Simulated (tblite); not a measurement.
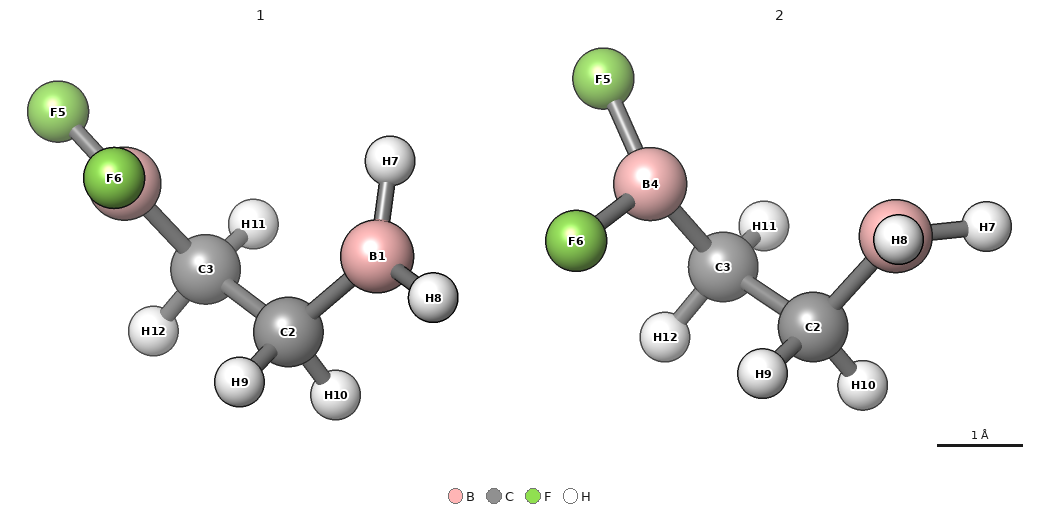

Two geometries of C$_{2}$H$_{6}$B$_{2}$F$_{2}$, drawn at one scale. One is the start of a relaxation, the other its converged end. Style: ball-and-stick. Shown from a free direction.

Method: tblite, GFN2-xTB geometry optimisation, gas phase. 

Which geometry has the lower energy?

Answer. Structure 1 is the relaxed one. H7 moves most after the best rigid fit: 1.25 Å. By element the largest moves are H 1.25 Å, F 1.02 Å, B 0.28 Å, C 0.10 Å. Some distances before and after: B4–F5 1.470 → 1.320 Å, B4–F6 1.454 → 1.319 Å, C2–H9 1.120 → 1.093 Å, B1–C2 1.595 → 1.569 Å. Bond angles that change, for instance: C3–B4–F6 114.8° → 123.9°, H11–C3–H12 113.7° → 105.3°, H9–C2–H10 112.0° → 104.6°. After 138 geometry steps the energy has fallen by 33.0 kcal/mol.

The GFN2-xTB geometry optimisation behind this (12 atoms in its input) took 1.5 s (wall time) on one thread of Intel Xeon at 2.5 GHz, with a peak memory of 0.18 GiB. The host was shared with other jobs.
